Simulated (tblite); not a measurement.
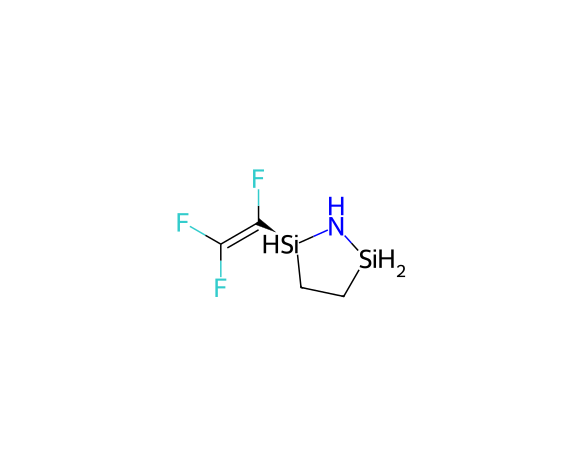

Simulated data, not a measurement (program: tblite).

A structural formula.

Q: Write the SMILES.

A: FC(F)=C(F)[Si@@H]1CC[SiH2]N1

Q: Give the formula, hydrogens included.

A: C4H8F3NSi2.

Q: An optimisation with GFN2-xTB gave a structure of which point group?

A: C1.

Run time: the GFN2-xTB harmonic vibrations run behind this (18 atoms in its input) needed 1.7 s of wall time on one thread of Arm Neoverse N1, with a peak memory of 0.18 GiB. The host was shared, so the time is rough.
